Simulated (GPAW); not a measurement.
System: wurtzite ZnO, space group P6_3mc, 4 atoms in the cell.

```cif
data_structure
_symmetry_space_group_name_H-M 'P 1'
_symmetry_Int_Tables_number 1
_cell_length_a 3.2494
_cell_length_b 3.2494
_cell_length_c 5.2038
_cell_angle_alpha 90.000
_cell_angle_beta 90.000
_cell_angle_gamma 120.000
_cell_volume 47.58
loop_
_atom_site_label
_atom_site_type_symbol
_atom_site_fract_x
_atom_site_fract_y
_atom_site_fract_z
_atom_site_occupancy
Zn1 Zn 0.33333 0.66667 0.00000 1
Zn2 Zn 0.66667 0.33333 0.50000 1
O1 O 0.33333 0.66667 0.38210 1
O2 O 0.66667 0.33333 0.88210 1
```

Method: PBE, GPAW PAW data sets (gpaw-data 1.2.1), no spin polarisation, no spin-orbit coupling, 8×8×5 k mesh in the self-consistent step, 600 eV cutoff (GPAW 26.7.0).

Predict the main features of the density of states.

There is a gap; over the k points computed it is 0.79 eV. Within the window shown, the tallest peak of the filled states lies 4.3 eV under the valence-band top, at about 19 states per eV and cell.

The density of states was taken on a 12×12×7 mesh with a broadening of 0.1 eV. LDA, GGA and most meta-GGA functionals understate gaps.

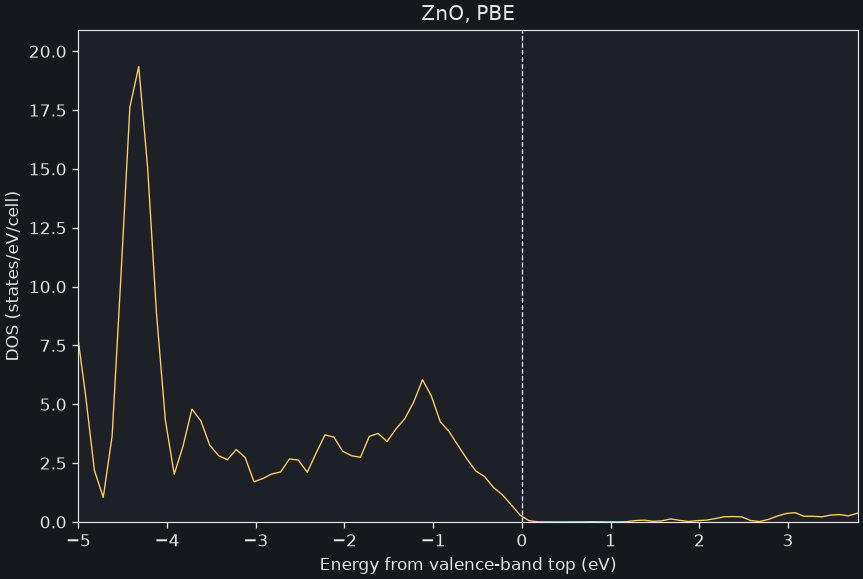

Density of states. Energies are counted from the top of the valence band.

Cost: the GPAW run behind this (4 atoms in its input) needed 2.2 min (wall time) on one thread of Intel Xeon Platinum 8375C (Ice Lake). The host was shared with other jobs.
